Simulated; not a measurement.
AlCl2H3Si···CH4

The calculation's input:

```
crystal:
  periodic: [false, false, false]
  atoms:
    - {symbol: Al, position_ang: [-0.927162, -0.192313, -0.985786]}
    - {symbol: C, position_ang: [0.792692, -1.474361, 1.141896]}
    - {symbol: Cl, position_ang: [-0.042570, -1.372237, -2.476181]}
    - {symbol: Cl, position_ang: [-2.673151, -0.936998, -0.095198]}
    - {symbol: H, position_ang: [0.725753, -0.415609, 0.863543]}
    - {symbol: Si, position_ang: [-0.200627, 2.096293, -0.602477]}
    - {symbol: H, position_ang: [0.514193, -1.561520, 2.190740]}
    - {symbol: H, position_ang: [1.820469, -1.796403, 0.983299]}
    - {symbol: H, position_ang: [0.129408, -2.104612, 0.547154]}
    - {symbol: H, position_ang: [-0.522977, 2.520282, 0.787311]}
    - {symbol: H, position_ang: [-0.884941, 3.020453, -1.548037]}
    - {symbol: H, position_ang: [1.268812, 2.217221, -0.806262]}
basis:
  gaussian: {orbitals: def2-TZVPP}
hamiltonian: {xc: pbe0, dispersion: d4}
output: {orbitals: {seedname: orbitals}}
```

Command:

```sh
dft run in.yaml --threads 8 --pin off --events-out ev --progress --plain --max-ram 19148MiB
```

The product side of a reaction path; geometry: PBE0-D4/def2-TZVP.

Theory: RKS PBE0-D4/def2-TZVPP.

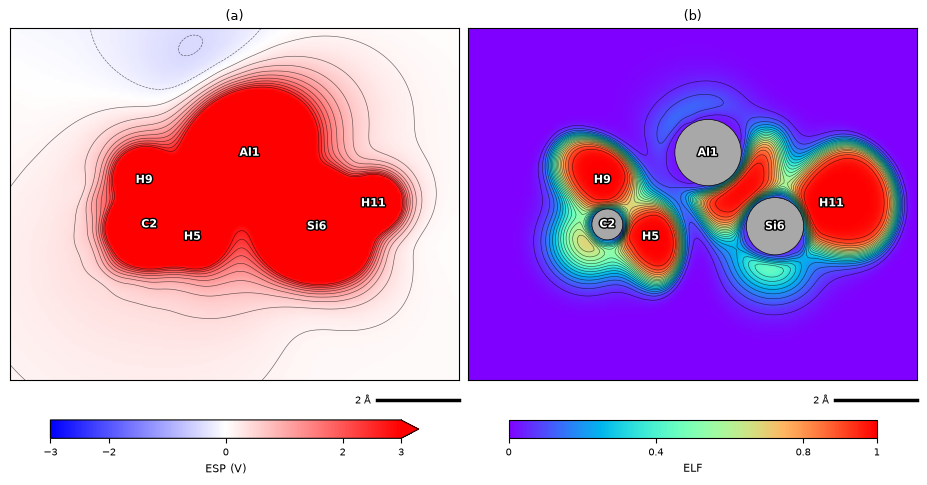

Figure 1. (a) molecular electrostatic potential; (b) electron localisation function on the plane of atoms H5, C2 and H9. Grey discs cover the atomic cores in the ELF map.

**Read the bonding off the picture.**

- Atoms in the plane: Al, C, H and Si.
- Al1···H5 (2.49 Å): the ELF climbs to about 1 towards the hydrogen.
- Al–Si (2.43 Å): the ELF peaks at about 1 between the atoms, as expected for localised, covalent bonding.
- C–H (1.10 Å): the ELF climbs to about 1 towards the hydrogen: an ordinary covalent bond to hydrogen.
- Si–H (1.49 Å): the ELF climbs to about 1 towards the hydrogen.
- Outside the dense part of the complex the potential is most negative (−0.4 V) near Cl4, which lies off the plane.

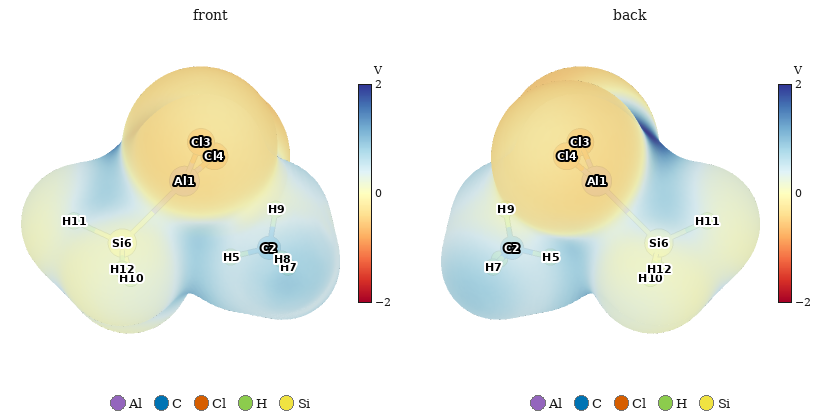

Figure 2. The molecular electrostatic potential painted on the density surface at 0.001 e/bohr³, seen from the front and from behind; the colour scale runs from red (negative) to blue (positive).

**Which sites attract a positive test charge, and which a negative one?**

A positive charge is drawn to the negative regions and a negative charge to the positive ones. The most negative region (about −0.5 V, or −12 kcal/mol for a unit charge) lies over Cl3 and Cl4, the most positive (about +1.8 V, or +42 kcal/mol for a unit charge) over Al1.

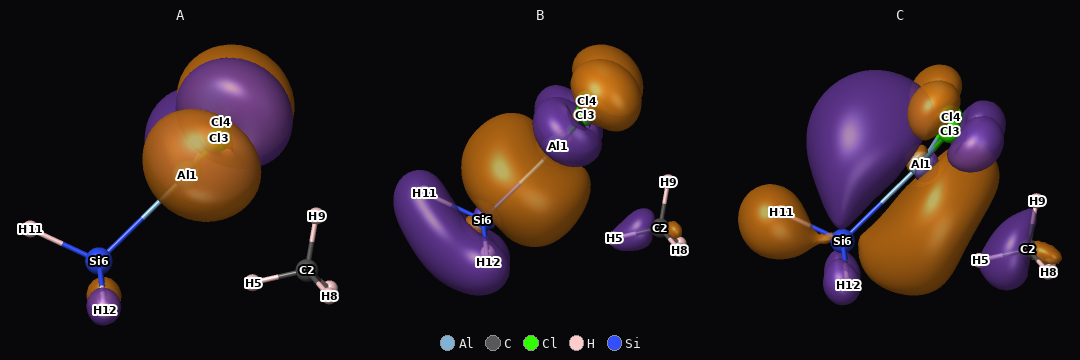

Figure 3. Three frontier orbitals at ±0.08 Å⁻³ᐟ² (orange and purple are the two phases), in no order.

**Which picture is the HOMO−1, the HOMO and the LUMO?**

A is the HOMO−1 (−9.11 eV). By Hirshfeld shares it lies mainly on Cl3 (about 45 %) and Cl4 (about 45 %); largely a combination of lone pairs on Cl3 and Cl4. B is the HOMO (−8.14 eV). Its weight (Hirshfeld) is mainly on Si6 (about 40 %), Al1 (about 25 %), Cl3 (about 15 %) and Cl4 (about 15 %). C is the LUMO (−1.39 eV). It lies mainly on Al1 (about 45 %), Si6 (about 20 %), Cl3 (about 5 %) and Cl4 (about 5 %).

**What is the HOMO–LUMO gap?**

6.75 eV between the orbital energies.

The PBE0-D4/def2-TZVPP run behind this (12 atoms in its input) needed 3.2 s of wall time on 8 threads of AMD EPYC 7R43. The host was shared with other jobs. The program was a development build.
